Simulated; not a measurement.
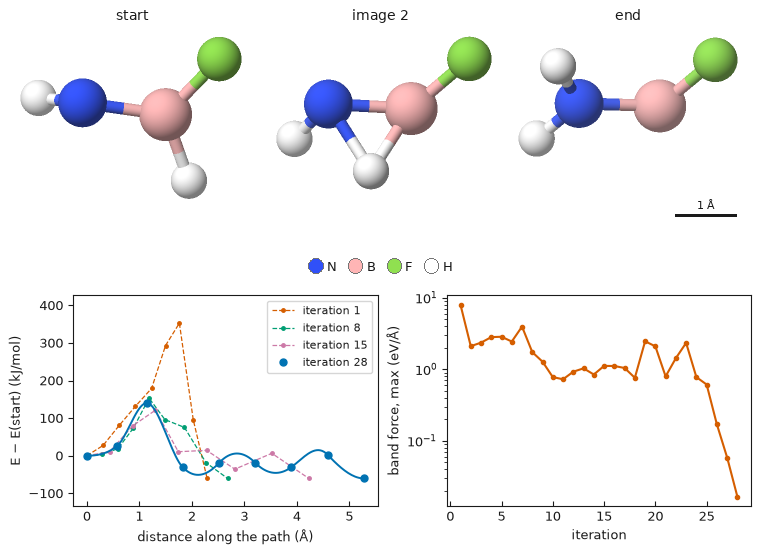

NEB run on BNH$_{2}$F (multiplicity 2). Images are numbered from 0 (start) to 8 (end). The plot follows the band through its iterations. A ball-and-stick model, seen at a tilt.

All numbers below come from UKS PBE0-D4/def2-SVP. Settings: 7 movable images; climbing image; force threshold 0.05 eV/Å; iteration limit 60; starting path through a guess of the saddle point.

### Did the band converge, and can the barrier be trusted?

The run is converged, with reservations. The band converged in 28 iterations. The largest component of the band force went from 8 to 0.017 eV/Å. The climbing image converged on the top of the path. Its vibrational analysis gives one imaginary mode (1596i cm⁻¹), as a transition state must have. The first iteration put the highest image at 352.5 kJ/mol. The energy climbs by 140.2 kJ/mol to image 2 and then falls by 200.4 kJ/mol, so the end point sits at −60.3 kJ/mol. The profile has 3 maxima (images 2, 5, 7) with a dip at image 3, 6 (−31.1 kJ/mol, −30.3 kJ/mol), so the process runs in steps.

The run took 5.3 min on 1 thread of Arm Neoverse V1, with other jobs on the host, peak memory 0.12 GiB.
